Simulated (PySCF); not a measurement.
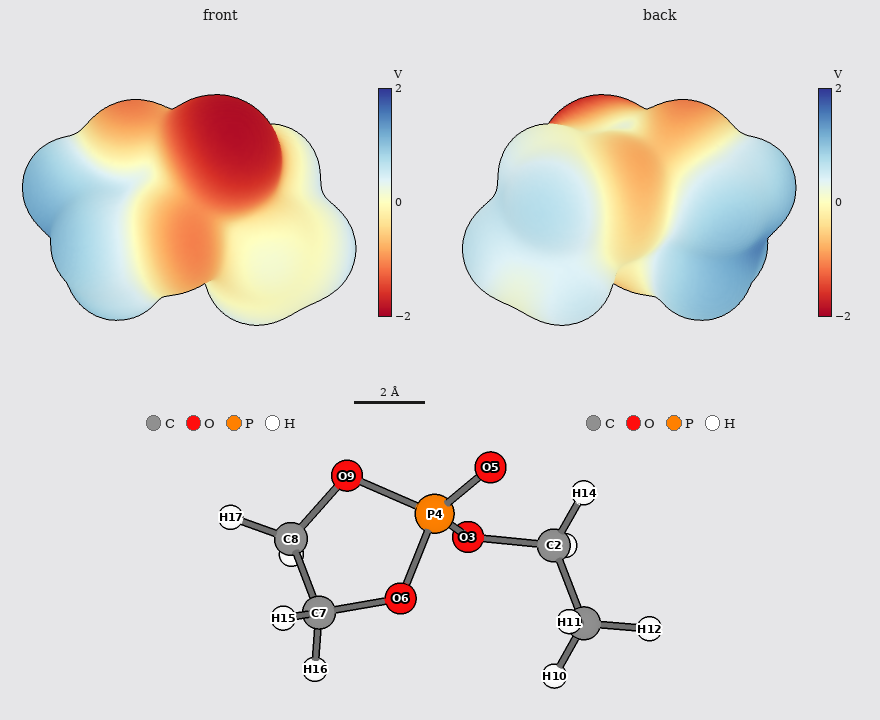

Figure. C4H9O4P (SMILES CCOP1(=O)OCCO1). The electrostatic potential painted on the density surface at 0.001 e/bohr³, seen from the front and from behind; red is negative and blue positive. The bare structure is drawn below in the same view.

Geometry: GFN2-xTB.

These are results of PySCF 2.14.0, PBE0/pcSseg-1, SCF density, gas phase, non-relativistic, not measurements.

```yaml
atoms:
  - { symbol: C, position_ang: [2.3523, -0.9717, -0.0264] }
  - { symbol: C, position_ang: [2.0762, 0.4861, -0.3471] }
  - { symbol: O, position_ang: [0.6865, 0.7138, -0.5461] }
  - { symbol: P, position_ang: [-0.2509, 0.6896, 0.7567] }
  - { symbol: O, position_ang: [0.4004, 1.0733, 1.9938] }
  - { symbol: O, position_ang: [-0.9764, -0.7620, 0.7352] }
  - { symbol: C, position_ang: [-2.1611, -0.7413, -0.0265] }
  - { symbol: C, position_ang: [-2.3507, 0.7068, -0.5371] }
  - { symbol: O, position_ang: [-1.5274, 1.5269, 0.2615] }
  - { symbol: H, position_ang: [2.0068, -1.6106, -0.8358] }
  - { symbol: H, position_ang: [1.8194, -1.2398, 0.8841] }
  - { symbol: H, position_ang: [3.4180, -1.1254, 0.1208] }
  - { symbol: H, position_ang: [2.5558, 0.7916, -1.2808] }
  - { symbol: H, position_ang: [2.4251, 1.1207, 0.4723] }
  - { symbol: H, position_ang: [-2.9868, -1.0457, 0.6245] }
  - { symbol: H, position_ang: [-2.0733, -1.4464, -0.8574] }
  - { symbol: H, position_ang: [-3.3795, 1.0537, -0.4262] }
  - { symbol: H, position_ang: [-2.0432, 0.7867, -1.5839] }
```

Q: Where is the surface potential most negative and most positive?

A: The most negative region (about −1.9 V, or −44 kcal/mol for a unit charge) lies over O5, the most positive (about +1.4 V, or +32 kcal/mol for a unit charge) over C7 and C8. O5 is a likely acceptor of a hydrogen bond.

Q: What dipole moment does the calculation give?

A: Its dipole moment is 4.34 D.

The PBE0/pcSseg-1 NMR shielding run behind this (18 atoms in its input) took 33 s (wall time) on one thread (processor not recorded).
